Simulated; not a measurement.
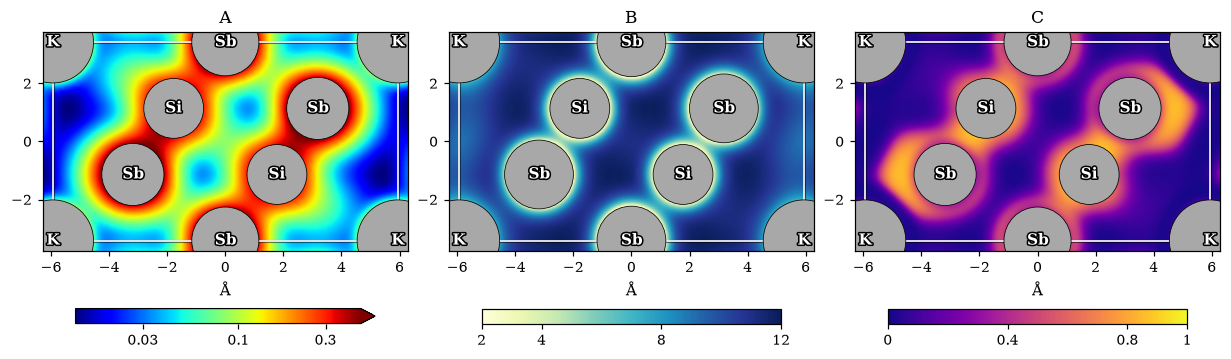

KSi$_{2}$Sb$_{3}$: 3 fields on the (110) plane of the conventional cell, with unlabelled colour scales. Grey discs cover the atomic cores.

Space group P-3m1; a cell that goes back to a database of computed crystals (as listed there, or changed since), not necessarily the ambient phase; started from the CaSm2S3-164 prototype, which need not be the ambient phase.

Level of theory: DFT, r2SCAN+rVV10, plane waves, PAW.

Question: Which field does each panel show? The fields are: electron localisation function, electrostatic potential energy of an electron and valence pseudo-density.

Answer: Panel A: valence pseudo-density. Panel B: electrostatic potential energy of an electron (low next to the atoms, rising into the space between them). Panel C: electron localisation function. From the grid: Si–Sb (2.68 Å): ρ at the midpoint is about 0.43 e/Å³; the ELF peaks at about 0.85 in the valence shell of Si, 1.0 Å from its nucleus, and is about 0.80 at the midpoint. K–Sb (3.57 Å): ρ is about 0.08 e/Å³ halfway, with its minimum of 0.07 e/Å³ about 1.6 Å from K; the ELF peaks at about 0.75 in the valence shell of Sb, 1.4 Å from its nucleus, and drops to about 0.05 between the two atoms (no shared electron pair shows on this line).

Cost: the r2SCAN+rVV10 single point behind this (6 atoms in its input) took 43 s of wall time on 2 threads of Arm Neoverse V2, with a peak memory of 1.2 GiB. Launch command: `dft run input.yaml --threads 2 --pin off --max-ram 2211MiB --backend cpu --events-out ev --progress --plain --runs-dir out`. The host was shared, so the time is rough. The program was a development build.
